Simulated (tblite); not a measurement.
## Geometry relaxation of C4H10N2OSi2 (part 1 of 2)

System: C4H10N2OSi2, SMILES N#C[C@]1(O[SiH3])CCN[SiH2]1.
Method: GFN2-xTB geometry optimisation, gas phase (tblite 0.8.0).

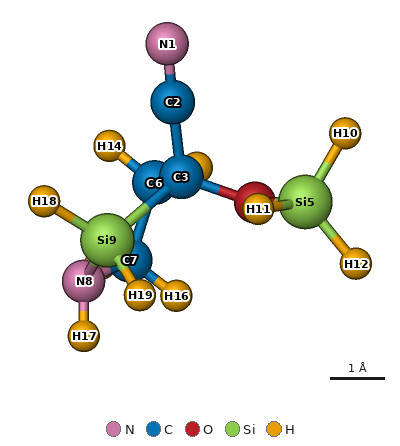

**Figure 1.** The starting structure (ball-and-stick view, seen at a tilt; atoms are numbered from 1 in the order of the input).

## Input
```
{"job": {"xc": "GFN2-xTB", "basis": "xTB", "kind": "relax"}, "charge": 0, "multiplicity": 1}
N      1.568100     2.489600     1.448200
C      0.994700     1.646800     0.880300
C      0.318200     0.543900     0.174900
O      1.107500    -0.093300    -0.864300
Si     2.596600    -0.768000    -0.511000
C     -0.959700     1.109200    -0.574300
C     -1.976900    -0.032300    -0.724700
N     -2.085000    -0.698200     0.593500
Si    -0.607600    -0.654400     1.497400
H      3.640600     0.254000    -0.731200
H      2.603300    -1.207000     0.894800
H      2.812200    -1.935100    -1.402900
H     -0.693800     1.507600    -1.549100
H     -1.413100     1.928500    -0.005000
H     -2.955200     0.357200    -1.037600
H     -1.633100    -0.748600    -1.466100
H     -2.403200    -1.660500     0.469500
H     -0.880400    -0.014500     2.802500
H     -0.043000    -2.015700     1.519300
```

The first line tells a small driver script what to run in tblite; the rest is the geometry in Å.

Hardware: 1 CPU thread, shared host.

Launch command:
```bash
OMP_NUM_THREADS=1 python <driver script> task.json out
```

## Output
```
step      E/eV     max force
  0    -736.24285    2.628
  1    -736.28622    5.929
  2    -736.45656    0.800
  3    -736.51201    0.674
  4    -736.55832    0.701
  5    -736.58507    0.545
  6    -736.62653    0.505
  7    -736.66621    0.617
  8    -736.70741    0.499
  9    -736.72750    0.421
 10    -736.74062    0.371
 11    -736.75134    0.316
 12    -736.75926    0.279
 13    -736.76434    0.147
 14    -736.76721    0.126
 15    -736.76955    0.151
 16    -736.77221    0.174
 17    -736.77478    0.126
 18    -736.77668    0.116
 19    -736.77801    0.085
 20    -736.77920    0.096
 21    -736.78080    0.099
 22    -736.78252    0.080
 23    -736.78407    0.074
 24    -736.78542    0.093
 25    -736.78685    0.102
 26    -736.78854    0.102
 27    -736.79017    0.089
 28    -736.79136    0.077
 29    -736.79222    0.079
 30    -736.79306    0.072
 31    -736.79412    0.100
 32    -736.79543    0.123
 33    -736.79694    0.111
 34    -736.79858    0.143
 35    -736.80025    0.132
 36    -736.80163    0.074
 37    -736.80259    0.080
 38    -736.80336    0.066
 39    -736.80415    0.075
 40    -736.80502    0.080
 41    -736.80586    0.084
 42    -736.80658    0.062
 43    -736.80716    0.062
 44    -736.80766    0.055
 45    -736.80813    0.058
 46    -736.80855    0.052
 47    -736.80897    0.047
 48    -736.80936    0.055
 49    -736.80969    0.048
 50    -736.80994    0.031
 51    -736.81011    0.031
 52    -736.81024    0.027
 53    -736.81034    0.026
 54    -736.81044    0.022
 55    -736.81055    0.028
 56    -736.81063    0.023
 57    -736.81070    0.021
 58    -736.81075    0.016
 59    -736.81079    0.019
 60    -736.81084    0.018
 61    -736.81088    0.016
 62    -736.81092    0.017
 63    -736.81096    0.015
 64    -736.81100    0.018
 65    -736.81103    0.026
 66    -736.81105    0.064
 67    -736.81108    0.013
 68    -736.81109    0.015
 69    -736.81112    0.012
 70    -736.81114    0.013
 71    -736.81116    0.010
 72    -736.81117    0.009
 73    -736.81118    0.008
 74    -736.81118    0.007
 75    -736.81119    0.006
 76    -736.81120    0.007
 77    -736.81120    0.006
 78    -736.81121    0.007
 79    -736.81122    0.007
 80    -736.81123    0.007
 81    -736.81124    0.009
 82    -736.81125    0.010
 83    -736.81127    0.011
 84    -736.81128    0.010
 85    -736.81130    0.009
 86    -736.81132    0.009
 87    -736.81133    0.010
 88    -736.81134    0.010
 89    -736.81135    0.009
 90    -736.81136    0.007
 91    -736.81136    0.006
 92    -736.81137    0.008
 93    -736.81138    0.008
 94    -736.81139    0.009
 95    -736.81140    0.009
 96    -736.81140    0.007
 97    -736.81141    0.005
 98    -736.81142    0.007
 99    -736.81143    0.009
100    -736.81144    0.011
101    -736.81145    0.011
102    -736.81147    0.011
103    -736.81148    0.010
104    -736.81149    0.008
105    -736.81150    0.007
106    -736.81150    0.008
107    -736.81151    0.009
108    -736.81152    0.006
109    -736.81153    0.006
110    -736.81153    0.005
111    -736.81154    0.007
112    -736.81155    0.007
113    -736.81155    0.006
114    -736.81156    0.006
115    -736.81157    0.006
116    -736.81157    0.008
117    -736.81158    0.007
118    -736.81159    0.008
119    -736.81160    0.006
120    -736.81161    0.009
121    -736.81161    0.010
122    -736.81162    0.007
123    -736.81163    0.005
124    -736.81163    0.005
125    -736.81164    0.008
126    -736.81164    0.010
127    -736.81165    0.009
128    -736.81166    0.006
129    -736.81166    0.006
130    -736.81167    0.008
131    -736.81167    0.011
132    -736.81168    0.033
133    -736.81168    0.006
134    -736.81169    0.009
135    -736.81169    0.011
136    -736.81170    0.006
137    -736.81170    0.004
138    -736.81171    0.005
139    -736.81171    0.006
140    -736.81171    0.005
141    -736.81172    0.007
142    -736.81173    0.006
143    -736.81173    0.009
144    -736.81174    0.007
145    -736.81175    0.007
146    -736.81176    0.009
147    -736.81177    0.009
148    -736.81178    0.011
149    -736.81180    0.013
150    -736.81183    0.013
151    -736.81185    0.013
152    -736.81188    0.014
153    -736.81191    0.016
154    -736.81196    0.020
155    -736.81199    0.029
156    -736.81205    0.024
157    -736.81210    0.012
158    -736.81213    0.013
159    -736.81217    0.014
160    -736.81222    0.015
161    -736.81233    0.021
162    -736.81246    0.026
163    -736.81129    0.147
164    -736.81264    0.024
165    -736.81272    0.021
166    -736.81290    0.047
167    -736.81298    0.029
168    -736.81312    0.015
169    -736.81331    0.017
170    -736.81341    0.038
171    -736.81354    0.023
172    -736.81376    0.025
173    -736.81394    0.023
174    -736.81406    0.028
175    -736.81422    0.033
176    -736.81447    0.043
177    -736.81473    0.055
178    -736.81511    0.055
179    -736.81552    0.068
180    -736.81613    0.079
181    -736.81694    0.108
182    -736.81772    0.095
183    -736.81680    0.208
184    -736.81919    0.049
185    -736.81965    0.049
186    -736.82011    0.153
187    -736.82118    0.046
188    -736.82172    0.053
189    -736.82169    0.171
190    -736.82330    0.060
191    -736.82373    0.056
192    -736.82432    0.090
193    -736.82483    0.045
194    -736.82528    0.034
195    -736.82590    0.055
196    -736.82606    0.166
197    -736.82631    0.042
198    -736.82658    0.072
199    -736.82706    0.069
200    -736.82744    0.042
201    -736.82789    0.057
202    -736.82828    0.072
203    -736.82865    0.066
204    -736.82904    0.047
205    -736.82949    0.052
206    -736.82990    0.042
207    -736.83021    0.037
208    -736.83045    0.040
209    -736.83072    0.037
210    -736.83120    0.047
211    -736.83155    0.058
212    -736.83202    0.046
213    -736.83233    0.040
214    -736.83258    0.040
215    -736.83279    0.041
216    -736.83302    0.040
217    -736.83325    0.036
218    -736.83346    0.039
219    -736.83364    0.039
220    -736.83384    0.044
221    -736.83403    0.042
222    -736.83428    0.033
223    -736.83448    0.020
224    -736.83459    0.019
225    -736.83468    0.024
226    -736.83482    0.027
227    -736.83496    0.029
228    -736.83510    0.029
229    -736.83524    0.029
230    -736.83539    0.022
231    -736.83554    0.023
232    -736.83568    0.030
233    -736.83582    0.029
234    -736.83599    0.030
235    -736.83620    0.026
236    -736.83640    0.048
237    -736.83665    0.038
238    -736.83698    0.031
239    -736.83725    0.030
240    -736.83754    0.033
241    -736.83776    0.039
242    -736.83794    0.049
243    -736.83816    0.046
244    -736.83839    0.035
245    -736.83880    0.042
246    -736.83895    0.045
247    -736.83941    0.058
248    -736.83980    0.050
249    -736.84005    0.071
250    -736.84023    0.047
251    -736.84049    0.037
252    -736.84079    0.036
253    -736.84108    0.032
254    -736.84131    0.034
255    -736.84147    0.024
256    -736.84157    0.032
257    -736.84169    0.022
258    -736.84185    0.038
259    -736.84199    0.110
260    -736.84209    0.097
261    -736.84221    0.033
262    -736.84234    0.049
263    -736.84247    0.073
264    -736.84257    0.058
265    -736.84262    0.018
266    -736.84266    0.013
267    -736.84273    0.032
268    -736.84281    0.044
269    -736.84290    0.039
270    -736.84300    0.026
271    -736.84310    0.028
272    -736.84320    0.036
273    -736.84329    0.034
274    -736.84338    0.023
275    -736.84345    0.020
276    -736.84349    0.026
277    -736.84353    0.030
278    -736.84358    0.017
279    -736.84364    0.012
280    -736.84367    0.015
281    -736.84371    0.015
282    -736.84374    0.013
283    -736.84379    0.011
284    -736.84382    0.016
285    -736.84386    0.015
286    -736.84388    0.014
287    -736.84390    0.016
288    -736.84394    0.013
289    -736.84398    0.017
290    -736.84401    0.015
291    -736.84405    0.016
292    -736.84409    0.012
293    -736.84412    0.010
294    -736.84414    0.010
295    -736.84417    0.011
296    -736.84420    0.015
297    -736.84422    0.016
298    -736.84424    0.010
299    -736.84426    0.009
300    -736.84428    0.008
301    -736.84429    0.007
302    -736.84430    0.009
303    -736.84431    0.009
304    -736.84432    0.007
305    -736.84433    0.006
306    -736.84433    0.005
307    -736.84434    0.005
308    -736.84434    0.005
309    -736.84434    0.004
310    -736.84435    0.005
311    -736.84435    0.005
312    -736.84435    0.004
313    -736.84435    0.003
314    -736.84435    0.002
```

## Trajectory as extended XYZ (Å, eV, eV/Å), 12 frames, from step=0 to step=314
```
19
Properties=species:S:1:pos:R:3:forces:R:3 step=0 energy=-736.24285
N     1.5681    2.4896    1.4482   -1.3780  -1.8880  -1.2010
C     0.9947    1.6468    0.8803    0.9270   0.6190   0.2550
C     0.3182    0.5439    0.1749   -0.7370   0.8000  -0.3730
O     1.1075   -0.0933   -0.8643    0.5920  -0.2020   1.7320
Si    2.5966   -0.7680   -0.5110   -0.3490   0.2720  -0.3800
C    -0.9597    1.1092   -0.5743    0.2130  -0.3280   0.5010
C    -1.9769   -0.0323   -0.7247    0.1740   0.1660   0.6650
N    -2.0850   -0.6982    0.5935    0.1880  -0.3710  -0.6540
Si   -0.6076   -0.6544    1.4974    0.2800   0.2400  -0.4090
H     3.6406    0.2540   -0.7312   -0.2340  -0.1800   0.0560
H     2.6033   -1.2070    0.8948   -0.0040   0.0500  -0.1300
H     2.8122   -1.9351   -1.4029   -0.3260   0.4500   0.1830
H    -0.6938    1.5076   -1.5491    0.2110  -0.0610  -0.1110
H    -1.4131    1.9285   -0.0050    0.1410  -0.2100   0.1360
H    -2.9552    0.3572   -1.0376    0.1310  -0.0660   0.1470
H    -1.6331   -0.7486   -1.4661    0.1040  -0.0230  -0.2440
H    -2.4032   -1.6605    0.4695   -0.3520   0.5200   0.0590
H    -0.8804   -0.0145    2.8025    0.2280  -0.1030  -0.3790
H    -0.0430   -2.0157    1.5193    0.1930   0.3160   0.1490
19
Properties=species:S:1:pos:R:3:forces:R:3 step=28 energy=-736.79136
N     1.5417    2.3990    1.4041    0.0000  -0.0010  -0.0150
C     0.9731    1.5777    0.8410    0.0240   0.0060   0.0500
C     0.2498    0.5214    0.2107   -0.0180  -0.0190   0.0340
O     1.0615   -0.2736   -0.6296    0.0020  -0.0100   0.0130
Si    2.6012   -0.7430   -0.4560   -0.0010  -0.0130   0.0060
C    -0.9353    1.0781   -0.5884   -0.0250  -0.0220   0.0040
C    -1.9361   -0.0558   -0.7798   -0.0310   0.0070  -0.0280
N    -1.9947   -0.7680    0.4836   -0.0070   0.0380  -0.0120
Si   -0.6138   -0.6654    1.4816    0.0230   0.0360  -0.0150
H     3.5287    0.3629   -0.6947   -0.0120  -0.0130   0.0060
H     2.8615   -1.3020    0.8770    0.0010   0.0450  -0.0200
H     2.6168   -1.7771   -1.4796    0.0150   0.0280  -0.0600
H    -0.6061    1.4857   -1.5457    0.0190  -0.0240   0.0110
H    -1.4018    1.8732   -0.0028    0.0390   0.0190  -0.0040
H    -2.9262    0.3366   -1.0269   -0.0300   0.0340  -0.0230
H    -1.6137   -0.7074   -1.6005    0.0440  -0.0540   0.0330
H    -2.7266   -1.4516    0.5550   -0.0450  -0.0490  -0.0120
H    -0.9065   -0.0216    2.7603    0.0100   0.0250   0.0120
H     0.2167   -1.8596    1.6051   -0.0070  -0.0340   0.0200
19
Properties=species:S:1:pos:R:3:forces:R:3 step=57 energy=-736.81070
N     1.5719    2.3484    1.4250   -0.0030  -0.0050   0.0010
C     0.9893    1.5247    0.8804   -0.0100  -0.0130   0.0100
C     0.2447    0.4745    0.2630    0.0060  -0.0020  -0.0130
O     1.0409   -0.3695   -0.5439    0.0040  -0.0110  -0.0020
Si    2.6235   -0.7025   -0.5107    0.0020   0.0040  -0.0060
C    -0.8951    1.0398   -0.5946    0.0070   0.0040  -0.0050
C    -1.9165   -0.0755   -0.7786   -0.0050  -0.0010   0.0070
N    -2.0744   -0.6943    0.5265   -0.0060  -0.0180   0.0100
Si   -0.6922   -0.6496    1.5346    0.0030   0.0000   0.0010
H     3.4393    0.4955   -0.7060    0.0030  -0.0040   0.0000
H     3.0128   -1.3374    0.7529   -0.0030   0.0060  -0.0060
H     2.6495   -1.6151   -1.6454    0.0080   0.0020   0.0090
H    -0.5122    1.3876   -1.5551    0.0070   0.0120  -0.0050
H    -1.3518    1.8771   -0.0641   -0.0020  -0.0010   0.0010
H    -2.8760    0.3223   -1.1207   -0.0070   0.0070  -0.0040
H    -1.5505   -0.7935   -1.5228   -0.0040  -0.0020   0.0020
H    -2.8131   -1.3752    0.5827   -0.0010   0.0050   0.0000
H    -0.9796    0.0332    2.7941    0.0000   0.0050  -0.0010
H     0.0798   -1.8811    1.6970    0.0010   0.0120   0.0000
```

Run time: the GFN2-xTB geometry optimisation behind this (19 atoms in its input) needed 4.2 s of wall time on one thread of Arm Neoverse N1. The machine was shared with other jobs.
